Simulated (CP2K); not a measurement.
# S2F2 (Thio-thionyl fluoride) at HF/STO-3G

What is the vertical ionisation energy of S2F2 (Thio-thionyl fluoride) at HF/STO-3G? 

Program for the calculation: CP2K 2026.2.

1 further run of the same task is left out (set aside as unsound or not needed).

## Step 1: The structure to begin with

S2F2: 4 atoms, total charge 0, spin state singlet. As SMILES, `FS(F)=S`. Geometry: relaxed at PBE0-D4/def2-TZVP.

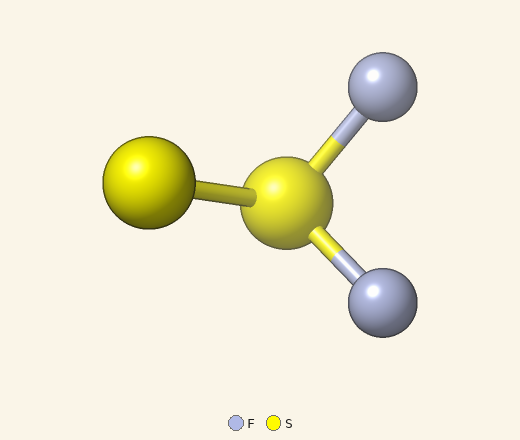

The structure, seen from a chosen angle (fluorine light blue, sulfur yellow).

## Step 2: The energy at HF/STO-3G

The input, gas.inp:

```
&GLOBAL
  PROJECT_NAME gas
  RUN_TYPE ENERGY
  PRINT_LEVEL MEDIUM
&END GLOBAL

&FORCE_EVAL
  METHOD QUICKSTEP
  &DFT
    BASIS_SET_FILE_NAME ./sto_3g.basis
    POTENTIAL_FILE_NAME POTENTIAL
    &QS
      METHOD GAPW
      EPS_DEFAULT 1.0E-10
    &END QS
    &MGRID
      CUTOFF 280
      REL_CUTOFF 50
      NGRIDS 4
    &END MGRID
    &POISSON
      PERIODIC NONE
      POISSON_SOLVER WAVELET
    &END POISSON
    &SCF
      SCF_GUESS ATOMIC
      EPS_SCF 1.0E-07
      MAX_SCF 100
      ADDED_MOS 10
      &DIAGONALIZATION
        ALGORITHM STANDARD
      &END DIAGONALIZATION
      &MIXING
        METHOD DIRECT_P_MIXING
        ALPHA 0.4
      &END MIXING
    &END SCF
    &XC
      &XC_FUNCTIONAL NONE
      &END XC_FUNCTIONAL
      &HF
        FRACTION 1
        &SCREENING
          EPS_SCHWARZ 1.0E-10
        &END SCREENING
        &MEMORY
          MAX_MEMORY 1050
        &END MEMORY
      &END HF
    &END XC
    &PRINT
      &MOMENTS
        PERIODIC F
        REFERENCE COM
        MAX_MOMENT 1
      &END MOMENTS
      &MO ON
        ENERGIES T
        OCCUPATION_NUMBERS T
        NDIGITS 6
        &EACH
          QS_SCF 0
        &END EACH
        ADD_LAST NUMERIC
      &END MO
      &LOWDIN ON
      &END LOWDIN
      &HIRSHFELD OFF
      &END HIRSHFELD
      &MO_MOLDEN ON
        NDIGITS 8
      &END MO_MOLDEN
    &END PRINT
  &END DFT
  &SUBSYS
    &CELL
      ABC 12.5 12.5 12.5
      PERIODIC NONE
    &END CELL
    &COORD
      F      0.734930     0.336790     1.199050
      S     -0.480890    -0.090070     0.240730
      F      0.313460    -1.382440    -0.286190
      S     -0.567510     1.135710    -1.153590
    &END COORD
    &TOPOLOGY
      &CENTER_COORDINATES
      &END CENTER_COORDINATES
    &END TOPOLOGY
    &KIND F
      BASIS_SET STO-3G
      POTENTIAL ALL
      LEBEDEV_GRID 194
      RADIAL_GRID 100
    &END KIND
    &KIND S
      BASIS_SET STO-3G
      POTENTIAL ALL
      LEBEDEV_GRID 194
      RADIAL_GRID 100
    &END KIND
  &END SUBSYS
&END FORCE_EVAL
```

Run with:

```sh
$ OMP_NUM_THREADS=1 cp2k.psmp -i gas.inp -o gas.out
```

The program printed:

```text
CP2K| version string:                                       CP2K version 2026.2
[...]
 GLOBAL| Method name                                                        CP2K
[...]
 GLOBAL| Run type                                                         ENERGY
[...]
 *** WARNING in qs_environment.F:2210 :: More added MOs requested than     ***
 *** available. The full set of unoccupied MOs will be used. Use           ***
 *** 'ADDED_MOS -1' to always use all available MOs and to get rid of this ***
[...]
 DFT| Spin restricted Kohn-Sham (RKS) calculation                            RKS
 DFT| Multiplicity                                                             1
[...]
 DFT| Charge                                                                   0
[...]
 QS| Method:                                                                GAPW
[...]
 QS| Density cutoff [a.u.]:                                                140.0
[...]
 QS| Relative density cutoff [a.u.]:                                        25.0
[...]
                             - Atoms:                                          4
[...]
                             - Spherical basis functions:                     28
[...]
 Number of electrons:                                                         50
[...]
     1 P_Mix/Diag. 0.40E+00    1.6     0.87256601      -982.1911100845 -9.82E+02
[...]
    19 DIIS/Diag.  0.37E-07    0.8     0.00000004      -982.2361608085 -2.27E-13
  *** SCF run converged in    19 steps ***
[...]
  Overlap energy of the core charge distribution:               0.00000025873082
  Self energy of the core charge distribution:               -553.01376362727649
  Core Hamiltonian energy:                                   -452.12598143968364
  Hartree energy:                                              80.27632175921470
  Exchange-correlation energy:                                  0.00000000000000
  Hartree-Fock Exchange energy:                               -70.97844417700479
[...]
                     Mulliken Population Analysis
 #  Atom  Element  Kind  Atomic population                           Net charge
       1     F        1          9.192518                             -0.192518
       2     S        2         15.324957                              0.675043
       3     F        1          9.192515                             -0.192515
       4     S        2         16.290010                             -0.290010
 # Total charge                             50.000000                  0.000000
[...]
  Dipole moment [Debye]
    X= -0.4190013E+00 Y= -0.1555175E+01 Z=  0.1919132E+01  Total=      2.5054341
 ENERGY| Total FORCE_EVAL ( QS ) energy [hartree]           -982.236160808475915
[...]
```

Run time: 17 s. Hardware: 1 thread of Arm Neoverse V1, shared host; peak memory 0.72 GiB.

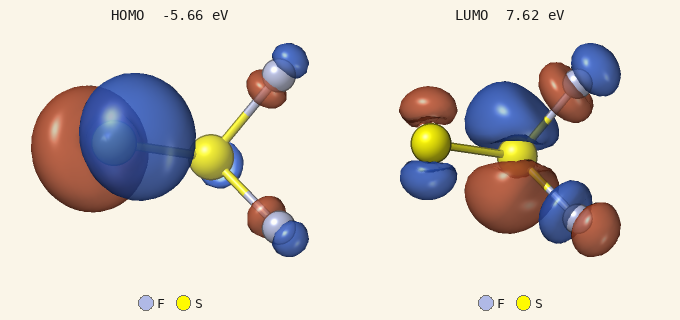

Frontier orbitals of this run, surfaces at ±0.2 Å^-3/2.

## Step 3: The doublet cation, same level

The input, calc.inp:

```
&GLOBAL
  PROJECT_NAME calc
  RUN_TYPE ENERGY
  PRINT_LEVEL MEDIUM
&END GLOBAL

&FORCE_EVAL
  METHOD QUICKSTEP
  &DFT
    BASIS_SET_FILE_NAME ./sto_3g.basis
    POTENTIAL_FILE_NAME POTENTIAL
    CHARGE 1
    MULTIPLICITY 2
    SPIN_POLARIZED T
    &QS
      METHOD GAPW
      EPS_DEFAULT 1.0E-10
    &END QS
    &MGRID
      CUTOFF 280
      REL_CUTOFF 50
      NGRIDS 4
    &END MGRID
    &POISSON
      PERIODIC NONE
      POISSON_SOLVER WAVELET
    &END POISSON
    &SCF
      SCF_GUESS ATOMIC
      EPS_SCF 1.0E-06
      MAX_SCF 50
      &OT
        MINIMIZER DIIS
        PRECONDITIONER FULL_ALL
      &END OT
      &OUTER_SCF
        EPS_SCF 1.0E-06
        MAX_SCF 8
      &END OUTER_SCF
    &END SCF
    &XC
      &XC_FUNCTIONAL NONE
      &END XC_FUNCTIONAL
      &HF
        FRACTION 1
        &SCREENING
          EPS_SCHWARZ 1.0E-10
        &END SCREENING
        &MEMORY
          MAX_MEMORY 1050
        &END MEMORY
      &END HF
    &END XC
    &PRINT
      &MOMENTS
        PERIODIC F
        REFERENCE COM
        MAX_MOMENT 1
      &END MOMENTS
      &MO_CUBES
        NLUMO 1
        NHOMO -1
        WRITE_CUBE F
      &END MO_CUBES
      &LOWDIN ON
      &END LOWDIN
      &HIRSHFELD OFF
      &END HIRSHFELD
    &END PRINT
  &END DFT
  &SUBSYS
    &CELL
      ABC 12.5 12.5 12.5
      PERIODIC NONE
    &END CELL
    &COORD
      F      6.901220     6.710155     7.426320
      S      5.685400     6.283295     6.468000
      F      6.479750     4.990925     5.941080
      S      5.598780     7.509075     5.073680
    &END COORD
    &KIND F
      BASIS_SET STO-3G
      POTENTIAL ALL
      LEBEDEV_GRID 194
      RADIAL_GRID 100
    &END KIND
    &KIND S
      BASIS_SET STO-3G
      POTENTIAL ALL
      LEBEDEV_GRID 194
      RADIAL_GRID 100
    &END KIND
  &END SUBSYS
&END FORCE_EVAL
```

Run with:

```sh
$ OMP_NUM_THREADS=1 cp2k.psmp -i calc.inp > calc.out 2>&1
```

The program printed:

```text
CP2K| version string:                                       CP2K version 2026.2
[...]
 GLOBAL| Method name                                                        CP2K
[...]
 GLOBAL| Run type                                                         ENERGY
[...]
 DFT| Spin unrestricted (spin-polarized) Kohn-Sham calculation               UKS
 DFT| Multiplicity                                                             2
[...]
 DFT| Charge                                                                   1
[...]
 QS| Method:                                                                GAPW
[...]
 QS| Density cutoff [a.u.]:                                                140.0
[...]
 QS| Relative density cutoff [a.u.]:                                        25.0
[...]
                             - Atoms:                                          4
[...]
                             - Spherical basis functions:                     28
[...]
 Number of electrons:                                                         25
[...]
     1 OT DIIS     0.15E+00    1.7     0.49484211      -921.0097197375 -9.21E+02
[...]
    46 OT DIIS     0.15E+00    1.1     0.00000073      -982.0637106851 -1.81E-08
  *** SCF run converged in    46 steps ***
[...]
  Overlap energy of the core charge distribution:               0.00000025873082
  Self energy of the core charge distribution:               -553.01376362727649
  Core Hamiltonian energy:                                   -453.70368114377266
  Hartree energy:                                              81.73458118516463
  Exchange-correlation energy:                                  0.00000000000000
  Hartree-Fock Exchange energy:                               -70.38070182889368
[...]
                     Mulliken Population Analysis
 #  Atom  Element  Kind  Atomic population (alpha,beta) Net charge  Spin moment
       1     F        1         4.564785     4.498251    -0.063036     0.066533
       2     S        2         7.541295     7.670749     0.787956    -0.129453
       3     F        1         4.564763     4.498272    -0.063035     0.066491
       4     S        2         8.329157     7.332728     0.338115     0.996429
 # Total charge and spin       25.000000    24.000000     1.000000     1.000000
[...]
  Dipole moment [Debye]
    X= -0.1157512E+01 Y=  0.6342132E+00 Z= -0.4055809E+00  Total=      1.3807808
[...]
 HOMO - LUMO gap [eV] :   12.080480
 ENERGY| Total FORCE_EVAL ( QS ) energy [hartree]           -982.063710685074739
[...]
```

Run time: 1.7 min. Hardware: 1 thread of Arm Neoverse V1, shared host; peak memory 0.77 GiB.

## Step 4: Results

Level: HF/STO-3G.

| quantity | value |
| --- | --- |
| singlet S2F2: total energy | -982.23616 Eh |
| singlet S2F2: dipole moment | 2.51 D |
| singlet S2F2: HOMO energy | -5.66 eV |
| singlet S2F2: LUMO energy | 7.62 eV |
| singlet S2F2: HOMO–LUMO gap | 13.28 eV |
| doublet cation: total energy | -982.06371 Eh |
| doublet cation: HOMO energy (highest over α and β) | -15.89 eV |
| doublet cation: LUMO energy (lowest over α and β) | -3.81 eV |
| doublet cation: ⟨S²⟩ | 0.759 |
| vertical ionisation energy (to the doublet cation) | 4.693 eV |

The vertical ionisation energy comes to 4.69 eV (108 kcal/mol). The negative HOMO energy of the first species, 5.66 eV, lies 0.96 eV above that difference. In a minimal basis such a difference can be off by several eV, whatever the method.
